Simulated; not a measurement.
# HfSb2: a trial structure relaxed

Aim: relax HfSb2 from this start, CaC2 type (I4/mmm, No. 139), and see where it ends.

Program: an electronic-structure code. Level of theory: DFT PBE, scalar-relativistic, plane waves, PAW. These are calculated values, not measurements.

**1. The system as given**

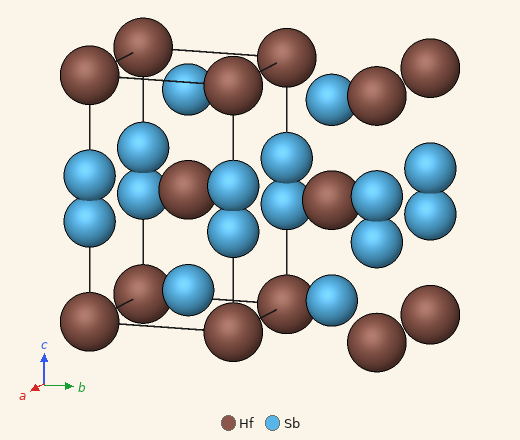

Start, viewed slightly off an axis; hafnium brown, antimony blue. 1×2×1 cells are drawn. Atoms on the faces are drawn again on the opposite ones. The cell drawn here is the conventional one.

Coordinates:

```cif
data_structure
_symmetry_space_group_name_H-M 'I4/mmm'
_symmetry_Int_Tables_number 139
_cell_length_a 4.4959
_cell_length_b 4.4959
_cell_length_c 7.3737
_cell_angle_alpha 90.000
_cell_angle_beta 90.000
_cell_angle_gamma 90.000
_cell_volume 149.04
loop_
_atom_site_label
_atom_site_type_symbol
_atom_site_symmetry_multiplicity
_atom_site_Wyckoff_symbol
_atom_site_fract_x
_atom_site_fract_y
_atom_site_fract_z
_atom_site_occupancy
Hf1 Hf 2 a 0.00000 0.00000 0.00000 1
Sb1 Sb 4 e 0.50000 0.50000 0.09300 1
```

**2. A first look at the start**

Input file input.yaml:

```yaml
crystal:
  lattice:
    - [-2.2479359595, 2.2479359595, 3.6868461237]
    - [2.2479359595, -2.2479359595, 3.6868461237]
    - [2.2479359595, 2.2479359595, -3.6868461237]
  atoms:
    - { symbol: Hf, position: [0.0, 0.0, 0.0] }
    - { symbol: Sb, position: [0.593, 0.593, 0.0] }
    - { symbol: Sb, position: [0.407, 0.407, 0.0] }
basis:
  ecutwfc: 420
kpoints:
  mp_grid: { grid: [6, 6, 6] }
hamiltonian:
  xc: pbe
scf:
  occupations: { method: gaussian, width: 0.1 }
  lower_state_search: "off"
output:
  forces: true
  stress: true
  eigenvalues: true
```

The run is started by

```sh
$ dft run input.yaml --threads 1 --pin off --max-ram 2560MiB --backend cpu --events-out ev --progress --plain --runs-dir out
```

Standard output, shortened:

```text
Warning: RAYON_NUM_THREADS=1 ignored (pool sized by the plan → 1); use --threads N
[...]
Pseudopotentials: kind: paw
Pseudopotential: Hf, paw, valence charge 26, recommended cutoff 420 eV (normal), Hf.paw
Pseudopotential: Sb, paw, valence charge 15, recommended cutoff 420 eV (normal), Sb.paw
Functional definition: PBE
[...]
Crystal: 3 atoms, lattice volume = 74.522 Å³
Basis set: ecut = 420 eV, 1477 PW (Γ), exchange–correlation on 72×72×72 points (8 copies of the dense FFT grid, shifted against one another)
Bands: 34, of which v1, the nominal top of the filled ones, is band 28 counted from 1 (27 counted from 0)
Symmetry: 16 space group operations
Space group: I4/mmm (ITA 139), of the structure as read, at distance tolerance 4.2e-5 Å
[...]
SCF iter  10: F=-28624.441319 eV  HF=-28624.441319 eV  |F-HF|=3.42e-8  |Δ(HF+E_count)|=   1.22e-7  Δρ=8.48e-6  dr2=2.96e-8  ethr=1.79e-10  ⟨swp⟩=12.5  Hψ=6887  notcnv=0
[...]
SCF converged after 10 iterations
Free energy (F): -28624.441319 eV
[...]
E sigma→0 (E₀):  -28624.431331 eV
Entropy (-TS):   -0.019975 eV (-6.658 meV/atom)
Fermi energy:    15.234660 eV
[...]
--- Forces (eV/Å), atoms counted from 1 ---
  atom   1  Hf    -0.00000000     0.00000000    -0.00000000
  atom   2  Sb    -0.00000000    -0.00000000   234.75616021
  atom   3  Sb     0.00000000    -0.00000000  -234.75616021
[...]
--- Stress (GPa, compression-positive) ---
       -3.902840       0.000000       0.000000
        0.000000      -3.902840       0.000000
        0.000000      -0.000000     684.967459
  P = ⅓ Tr σ = 225.7206 GPa (2257.206 kbar)
--- Band table (eV; the first three rows and the last of 30) ---
[...]
```

It took 6.3 s on 1 thread of Arm Neoverse V2, shared host; peak memory 0.39 GiB.

Read-out: pressure 225.7 GPa, largest force 234.76 eV/Å, gap on this mesh none (metal). Stress or forces are large, so a loose relaxation on a coarse mesh comes first.

(Continued in part 2 of 3.)
